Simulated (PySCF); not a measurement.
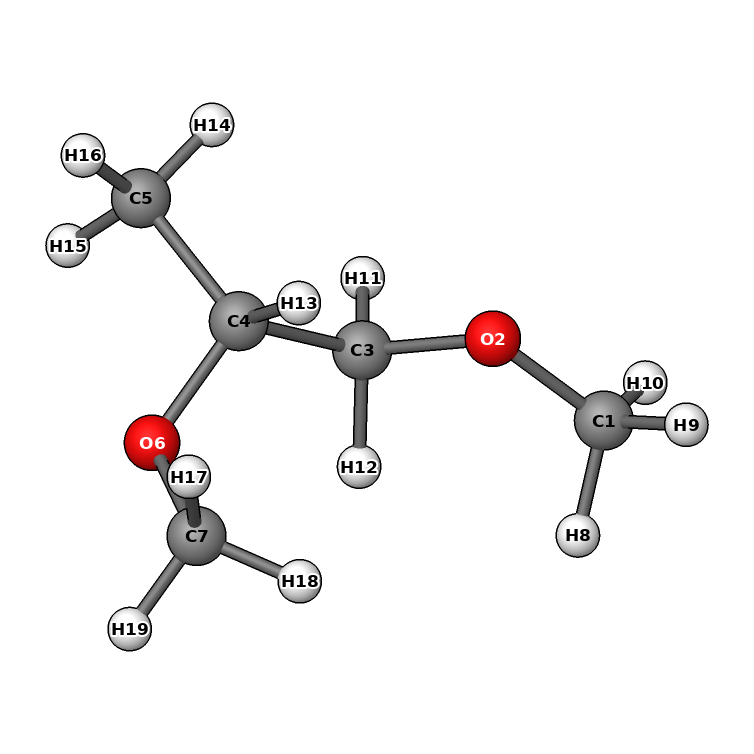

The questions are on isotropic NMR shieldings of the C atoms. Geometry: a frame of a GFN2-xTB molecular-dynamics simulation, not a minimum. Properties computed with GIAO PBE0/pcSseg-1 NMR shielding, non-relativistic, gas phase (PySCF 2.14.0).

Give the isotropic NMR shieldings of the C atoms atom by atom.

```json
{"atom": "C1", "σ (ppm)": "128.5"}
{"atom": "C3", "σ (ppm)": "91.0"}
{"atom": "C4", "σ (ppm)": "94.8"}
{"atom": "C5", "σ (ppm)": "165.5"}
{"atom": "C7", "σ (ppm)": "127.0"}
```

Run time: the PBE0/pcSseg-1 NMR shielding run behind this (19 atoms in its input) took 90 s of wall time on one thread (processor not recorded).
